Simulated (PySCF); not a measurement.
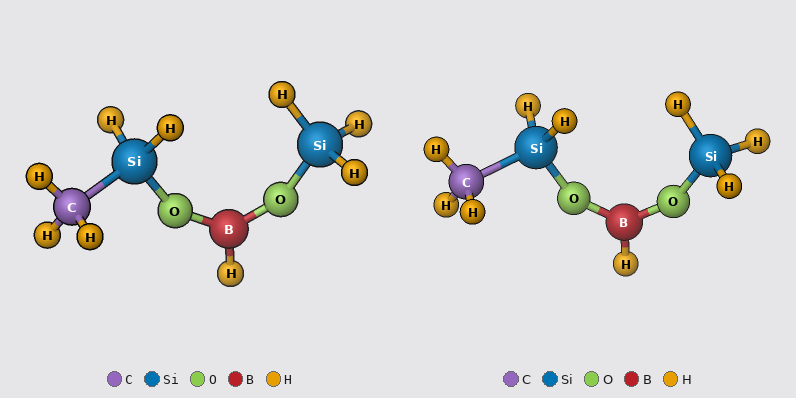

Two views of one molecule.

The computed structure is the end point of a GFN2-xTB optimisation. No frequency run is at hand to confirm it as a minimum.

What does the picture show?

Formula CH₉BO₂Si₂. SMILES: `C[SiH2]OBO[SiH3]`. It has no ring. Among its groups: Si–H bond, Si–O bond, B–H bond. This geometry has C1 symmetry. Coordination: 1 C tetrahedral; 2 Si tetrahedral; 2 O bent; 1 B trigonal planar.

The parts below concern this one geometry. Atoms keep their numbers from picture to picture.

Dipole moment

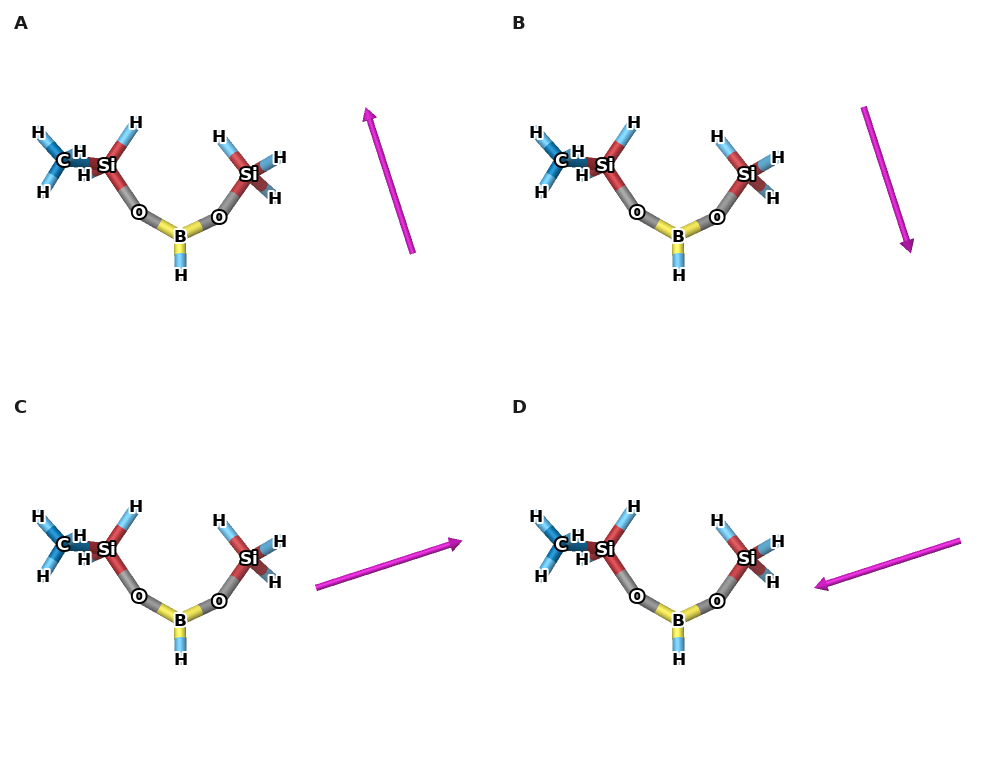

The same molecule four times, each with an arrow. No frequency run is at hand to confirm it as a minimum. Method: B3LYP/def2-SVPD, gas phase (PySCF 2.14.0).

Question: Which arrow points along the dipole moment, from the negative to the positive end?

Answer: A. The dipole moment is 1.45 D.

Excitation

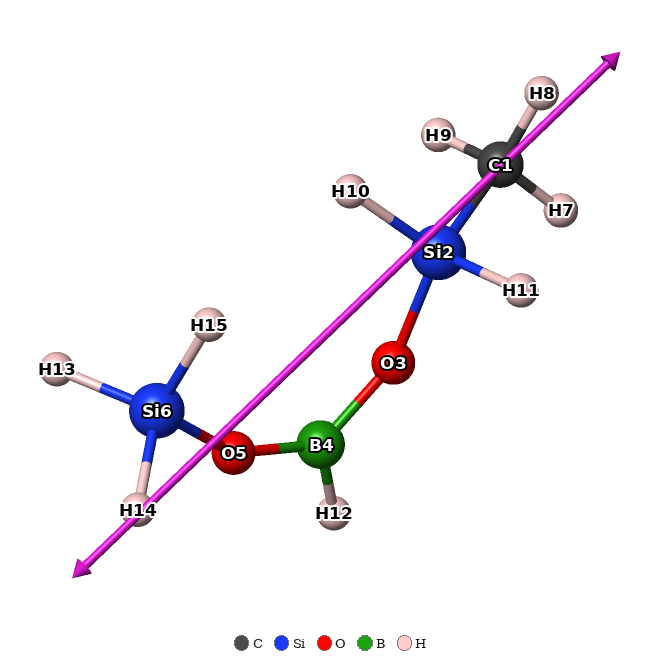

The double arrow shows the direction of the transition dipole to excited singlet state 6 (its length means nothing). No frequency run is at hand to confirm it as a minimum. Properties computed with TDDFT B3LYP/def2-SVPD, vertical, gas phase, core orbitals frozen in the response (PySCF 2.14.0).

Question: How is the transition polarised?

Answer: Close to the long direction C1···Si6.

Question: Give its energy, strength and character.

Answer: 7.83 eV (158 nm), oscillator strength 0.073, of mixed character, with the largest part HOMO → LUMO+1 (weight 0.40); transition dipole 1.57 D.

Polarisability

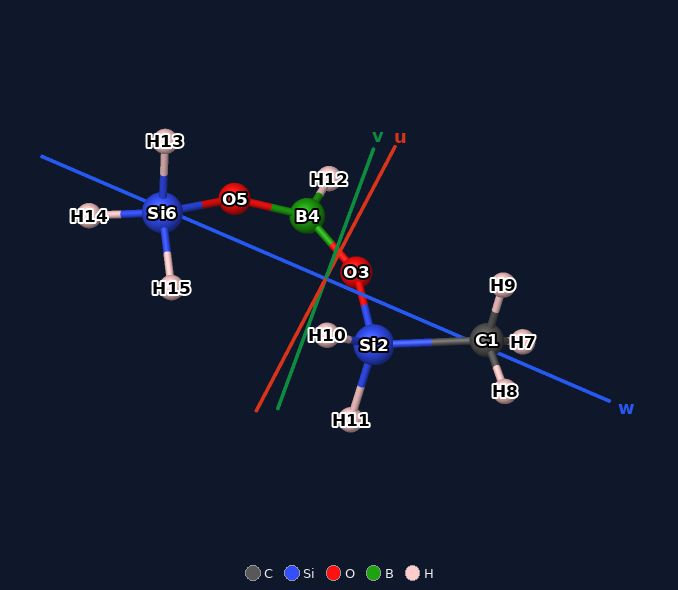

The lines u, v and w are the principal axes of the static dipole polarisability. No frequency run is at hand to confirm it as a minimum. Level of theory: B3LYP/def2-SVPD (PySCF 2.14.0).

Question: Along which axis is the molecule most polarisable, and along which least?

Answer: Most along w (close to the long direction C1···Si6), least along v.

Question: Give the three principal values.

Answer: u 80.9, v 73.5, w 98.7 bohr³; mean 84.3, anisotropy 22.5 bohr³.

The geometry is semi-empirical. Around B, Si such bond lengths and angles can be off by a tenth of an ångström or more and by several degrees, and values that hang on the shape move with them.

Time and hardware: the TDDFT B3LYP/def2-SVPD run behind this (15 atoms in its input) needed 54 s on one thread (processor not recorded).
